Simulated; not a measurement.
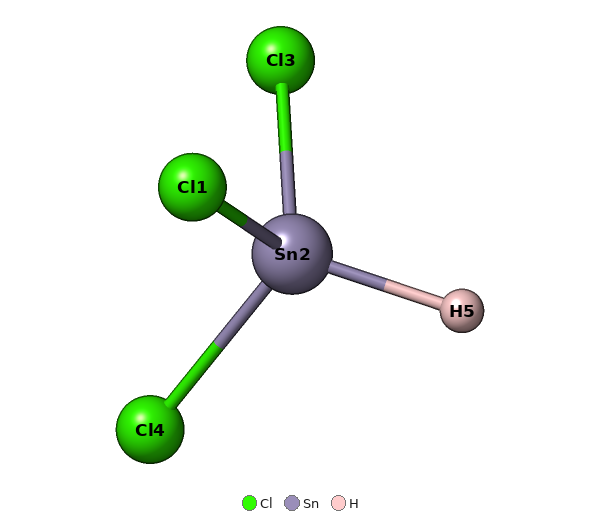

Sticks follow a distance rule. Harmonic vibrations computed with RKS PBE0-D4/def2-TZVP, core potentials on Sn at a stationary point of the same level.

Minimum or transition state?

Answer. A minimum: no imaginary frequency, and the lowest mode lies at 109 cm⁻¹.

List the wavenumbers.

Answer. 9 modes: 109, 109, 131, 380, 393, 393, 555, 555, 1999 cm⁻¹.

Run time: a run of the PBE0-D4/def2-TZVP vibrational analysis behind this (5 atoms in its input) took 54 s of wall time on 4 threads of Arm Neoverse V2. The host was shared with other jobs. The program was a development build.
